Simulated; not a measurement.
# Calculations on CSO

## 1. Relaxation

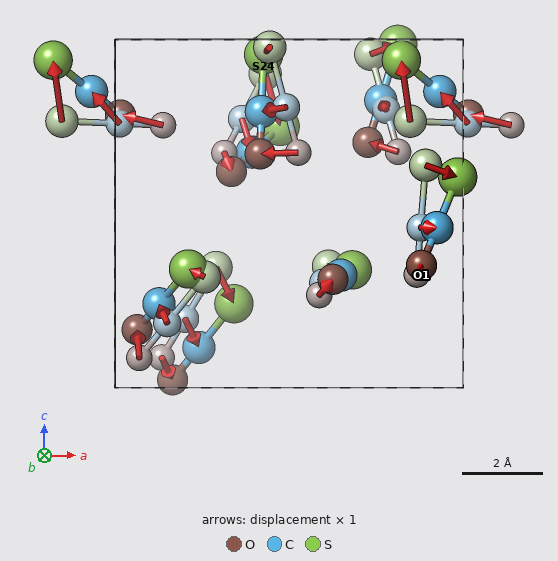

A relaxation of an amorphous cell of composition CSO. The starting structure is drawn faded, the final one solid; red arrows show the displacements, at their true length.

A ball-and-stick model of the cell of the calculation, seen along the b axis.

The cell holds 8 OCS. The run prepares the start of a later molecular dynamics calculation, from a guessed geometry.

Theory: DFT PBE-D3(BJ), scalar-relativistic, plane waves, PAW. Set-up: plane-wave cutoff 420 eV; k-point mesh 1 × 1 × 1; occupations fermi dirac; smearing width 0.05 eV; no spin polarisation; atoms relaxed in a fixed cell; force threshold 0.3 eV/Å; at most 15 steps.

### Which element moves most?

Sulfur: up to 1.75 Å, against 1.16 Å for carbon.

### Describe the change and its energy.

The largest move is that of an S atom, 1.75 Å roughly along [0 −1 2]. By element the largest moves are S 1.75 Å, C 1.16 Å, O 1.14 Å. The lattice vectors keep their values. Near-neighbour distances that change, for instance: C–O 1.179 → 1.167 Å. Over 13 geometry steps the energy falls by 52.7 meV per atom. Largest force component: 0.9 eV/Å at the start, 0.17 eV/Å at the end. The forces were under the threshold at step 5 (counted from 0), but the run went on from there. The run took 74 s on 1 thread of Arm Neoverse V2, with other jobs on the host, peak memory 0.62 GiB.

Limits of the set-up: the program's low-accuracy preset was used.

## 2. Dynamics

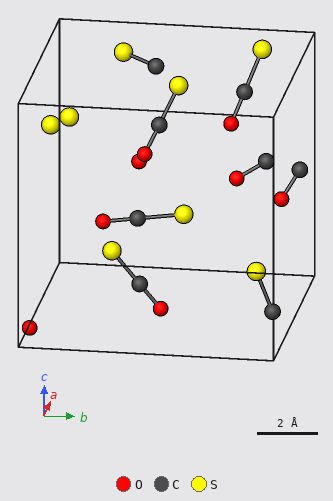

Starting frame of a dynamics run of a periodic cell with 8 OCS at 1.202 g/cm³. The picture is a ball-and-stick view of the simulation cell, seen from a free direction.

The calculation used DFT PBE-D3(BJ), scalar-relativistic, plane waves, PAW.

The input:
```yaml
accuracy: low
crystal:
  lattice:
    - [8.724141, 0.0, 0.0]
    - [0.0, 8.724141, 0.0]
    - [0.0, 0.0, 8.724141]
  atoms:
    - { symbol: O, position: [0.88018276, -0.11054466, 0.35156649] }
    - { symbol: C, position: [0.92486394, -0.04537358, 0.45985064] }
    - { symbol: S, position: [0.98408006, 0.04152854, 0.60519425] }
    - { symbol: O, position: [1.01555548, 0.47027582, 0.78336725] }
    - { symbol: C, position: [0.93291396, 0.38902552, 0.85060275] }
    - { symbol: S, position: [0.82244176, 0.27970227, 0.94074124] }
    - { symbol: O, position: [0.06359824, 0.54719316, 0.16690958] }
    - { symbol: C, position: [0.12641664, 0.45503039, 0.24112885] }
    - { symbol: S, position: [0.21106844, 0.33256442, 0.34117154] }
    - { symbol: O, position: [0.16545327, 1.01733342, 0.02289189] }
    - { symbol: C, position: [0.24099606, 0.95749191, 0.1157968] }
    - { symbol: S, position: [0.34143907, 0.8778146, 0.24138779] }
    - { symbol: O, position: [0.62568673, 0.23109849, 0.31155149] }
    - { symbol: C, position: [0.64890168, 0.36284933, 0.32343735] }
    - { symbol: S, position: [0.68161925, 0.53875873, 0.33862297] }
    - { symbol: O, position: [0.33432949, 0.80194852, 0.62116185] }
    - { symbol: C, position: [0.39411679, 0.90794577, 0.67672773] }
    - { symbol: S, position: [0.47445684, 1.05014119, 0.75059028] }
    - { symbol: O, position: [0.72641768, 0.71703815, 0.70477206] }
    - { symbol: C, position: [0.76320165, 0.76366985, 0.82519833] }
    - { symbol: S, position: [0.81218337, 0.82525707, 0.98618742] }
    - { symbol: O, position: [0.41680474, 0.42768188, 0.67175912] }
    - { symbol: C, position: [0.4203368, 0.48471136, 0.79303599] }
    - { symbol: S, position: [0.42694001, 0.55943206, 0.95655871] }
basis:
  ecutwfc: 420.0
kpoints:
  mp_grid: { grid: [1, 1, 1] }
hamiltonian:
  xc: pbe
  dispersion: d3bj
scf:
  occupations: { method: fermi_dirac, width: 0.05 }
  lower_state_search: "off"
md:
  timestep: 1.5
  n_steps: 120
  ensemble: nvt_langevin
  temperature: 300.0
  initial_velocities: maxwell_boltzmann
  seed: 578645
  friction: 0.02
```

Run as
```bash
dft run input.yaml --threads 1 --pin off --max-ram 3072MiB --backend cpu --events-out ev --progress --plain --runs-dir out
```

Predict how the run goes.

Over the second half the temperature averages 265 K (spread ±47 K). The potential energy still changes at the end, so equilibrium isn't shown. The potential energy in the second half lies on average 21.7 meV per atom above the first frame. Root-mean-square distances from the starting positions over the second half, with the common drift of all atoms taken out: O 0.48 Å, S 0.36 Å, C 0.30 Å. The heavy atoms stay within a fraction of a molecule's size of their starting places; so short a run doesn't tell a liquid from a solid.

Along the run (each row but the first and the last is the mean over the interval that it begins):

```tsv
time (fs)	potential energy (meV/atom)	T (K)
0.0	0.0	288
18.0	11.6	225
36.0	15.8	234
54.0	12.9	300
72.0	14.4	271
90.0	14.7	234
108.0	19.2	232
126.0	20.4	329
144.0	26.3	278
162.0	27.0	252
180.0	30.9	249
```

The paths of the atoms:

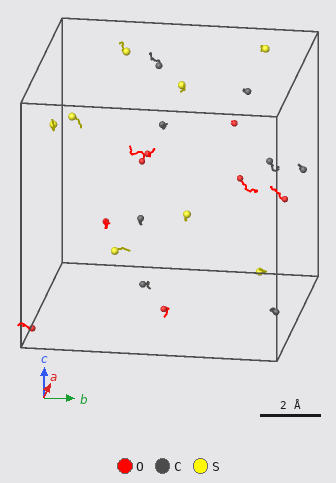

Limits of the set-up: the program's low-accuracy preset was used.

The run took 8.7 min on 1 thread of Arm Neoverse V2, with other jobs on the host, peak memory 0.63 GiB.

## 3. Dynamics

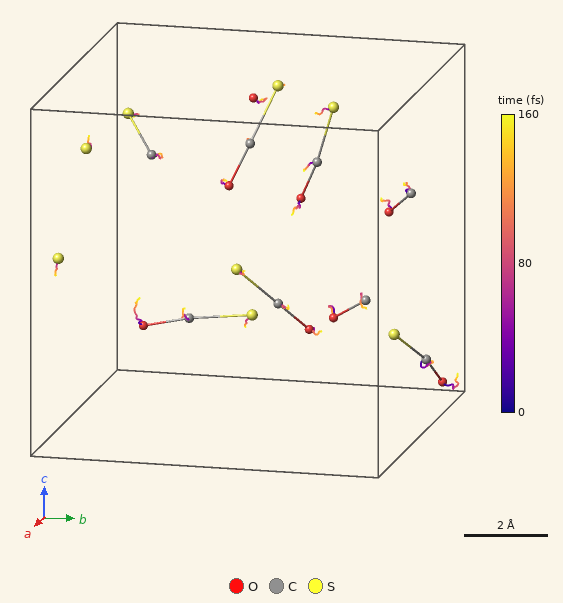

First-principles dynamics of a periodic cell with 8 OCS at 1.202 g/cm³, 160 fs long. It starts from the last geometry of an earlier run, with fresh velocities. Lines trace each atom's path, coloured by time; spheres stand at the starting positions. Seen slightly off an axis in the simulation cell.

Computed with an electronic-structure code, DFT PBE-D3(BJ), scalar-relativistic, plane waves, PAW. Run with plane-wave cutoff 420 eV; k-point mesh 1 × 1 × 1; Fermi-Dirac smearing 0.05 eV; low-accuracy preset; Langevin thermostat (NVT); set temperature 300 K; time step 1 fs; friction 0.02 per fs.

Q: Describe the motion.

A: Root-mean-square distances from the starting positions over the second half, with the common drift of all atoms taken out: O 0.35 Å, S 0.30 Å, C 0.23 Å. The heavy atoms stay within a fraction of a molecule's size of their starting places; so short a run doesn't tell a liquid from a solid.

Limits of the set-up: the program's low-accuracy preset was used.

The run took 11 min on 1 thread of Arm Neoverse V2, with other jobs on the host, peak memory 0.63 GiB.
